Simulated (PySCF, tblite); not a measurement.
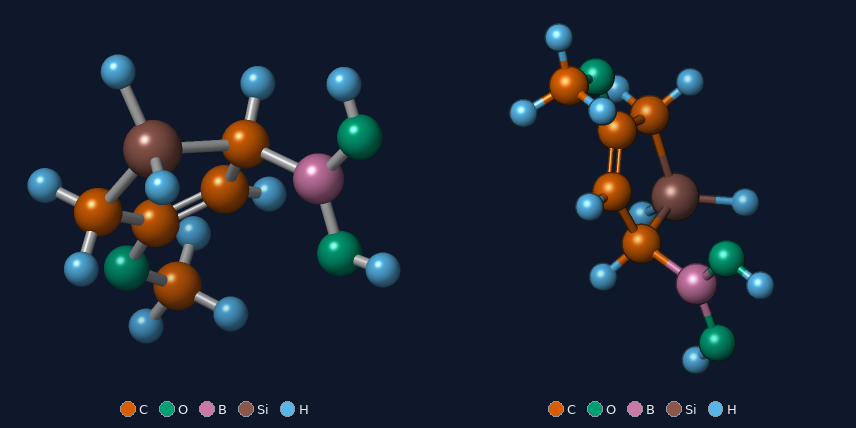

Two views of one molecule.

The geometry was computed by an optimisation with GFN2-xTB. A GFN2-xTB frequency run at this geometry shows a minimum.

Description:

It has 21 atoms: 5 carbon, 11 hydrogen, 1 boron, 3 oxygen and 1 silicon (C₅H₁₁BO₃Si). Its SMILES string is `COC1=C[C@H](B(O)O)[SiH2]C1`. Independent rings (smallest set): 1 of 5 members. Among its groups: ether, alkene, Si–H bond. This geometry has C1 symmetry. Coordination, clear cases only: 3 C tetrahedral; 3 O bent; 2 C trigonal planar; 1 B trigonal planar.

More results for the same structure follow; atom numbers are the same in all pictures, views and colours differ.

## Geometry

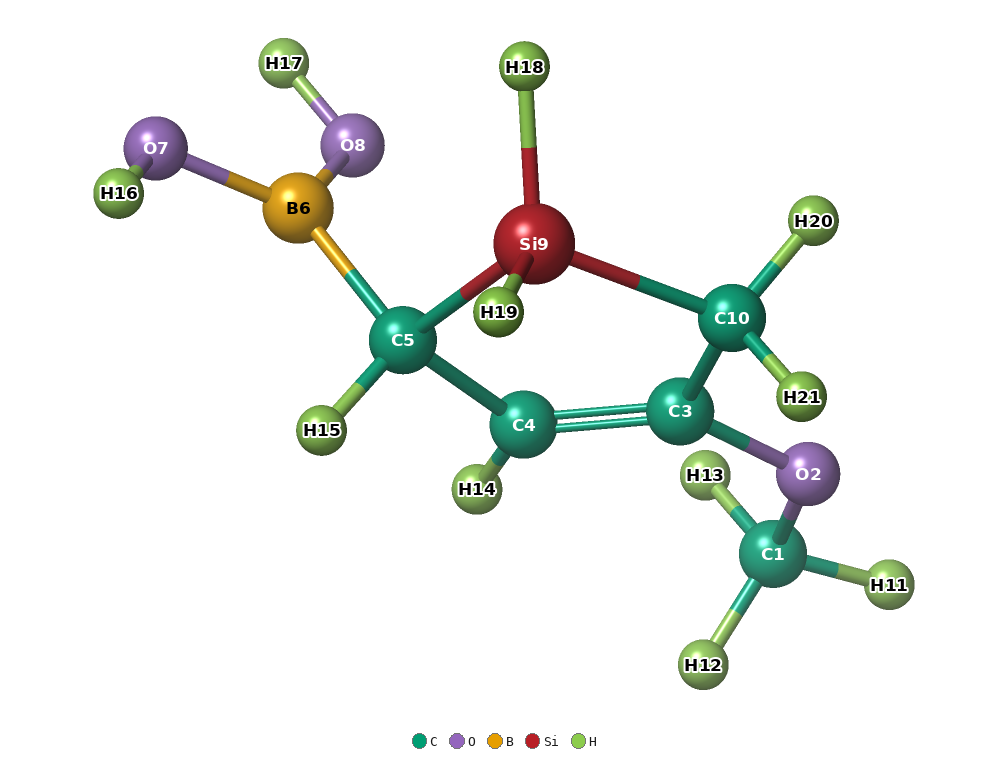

The atoms are numbered. A GFN2-xTB frequency run at this geometry shows a minimum.

Give the bond lengths. Leave out bonds to hydrogen.

```json
{"bond": "C1–O2", "length (Å)": "1.404", "order": "single"}
{"bond": "O2–C3", "length (Å)": "1.371", "order": "single"}
{"bond": "C3–C4", "length (Å)": "1.327", "order": "double"}
{"bond": "C3–C10", "length (Å)": "1.505", "order": "single"}
{"bond": "C4–C5", "length (Å)": "1.506", "order": "single"}
{"bond": "C5–B6", "length (Å)": "1.590", "order": "single"}
{"bond": "C5–Si9", "length (Å)": "1.915", "order": "single"}
{"bond": "B6–O7", "length (Å)": "1.368", "order": "single"}
{"bond": "B6–O8", "length (Å)": "1.349", "order": "single"}
{"bond": "Si9–C10", "length (Å)": "1.901", "order": "single"}
```

## Ring current

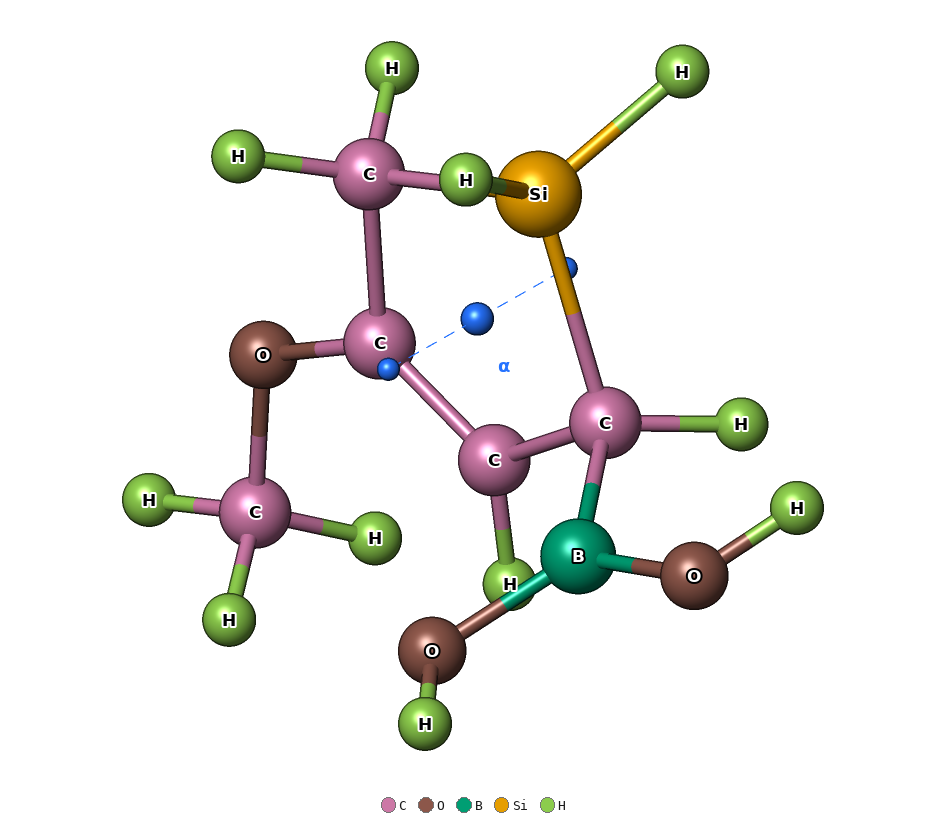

The small points mark where nucleus-independent chemical shifts (NICS) were computed: at the centre of each lettered ring and 1 Å above and below it. A GFN2-xTB frequency run at this geometry shows a minimum. Method: GIAO PBE0/pcSseg-1 NMR shielding, non-relativistic, gas phase (PySCF 2.14.0).

Give NICS(0), NICS(1) and the out-of-plane component NICS(1)zz for each ring (means of the two sides).

| ring | members | NICS(0) | NICS(1) | NICS(1)zz |
| --- | --- | --- | --- | --- |
| α | C4Si | −3.9 | −2.7 | −0.1 |

Values in ppm.

What do the values say about the ring currents?

Ring α: weak, as in a non-aromatic ring. NICS is one index among several.

## Electronic properties

A GFN2-xTB frequency run at this geometry shows a minimum. Method: PBE0/pcSseg-1, gas phase (PySCF 2.14.0).

Estimate the HOMO energy (Kohn–Sham orbital).

−6.08 eV.

Give the LUMO energy (Kohn–Sham orbital) at this level.

0.54 eV.

What is the dipole moment?

1.38 D.

## Quadrupole coupling

A GFN2-xTB frequency run at this geometry shows a minimum. Electric field gradients from the ground-state density, PBE0/pcSseg-1 (PySCF 2.14.0), non-relativistic apart from any core potentials.

Give the largest field-gradient component, the quadrupole coupling constant and the asymmetry for 17O at O2 (Q = −25.6 mb), 11B at B6 (Q = 40.59 mb), 17O at O7 (Q = −25.6 mb), 17O at O8 (Q = −25.6 mb), 2H at H11 (Q = 2.86 mb), 2H at H12 (Q = 2.86 mb).

| atom | V_zz (a.u.) | e²qQ/h (MHz) | η |
| --- | --- | --- | --- |
| O2 | 1.904 | −11.45 | 0.71 |
| B6 | 0.348 | 3.32 | 0.36 |
| O7 | 1.434 | −8.62 | 0.22 |
| O8 | 1.401 | −8.43 | 0.12 |
| H11 | 0.305 | 0.205 | 0.07 |
| H12 | 0.291 | 0.196 | 0.07 |

The geometry is semi-empirical. Around B, Si such bond lengths and angles can be off by a tenth of an ångström or more and by several degrees, and values that hang on the shape move with them.

Wall times with 21 atoms in the input: PBE0/pcSseg-1 NMR shielding in PySCF, 99 s, on one thread of Arm Neoverse N1. Time covers all that its run computed. The hosts were shared with other jobs.
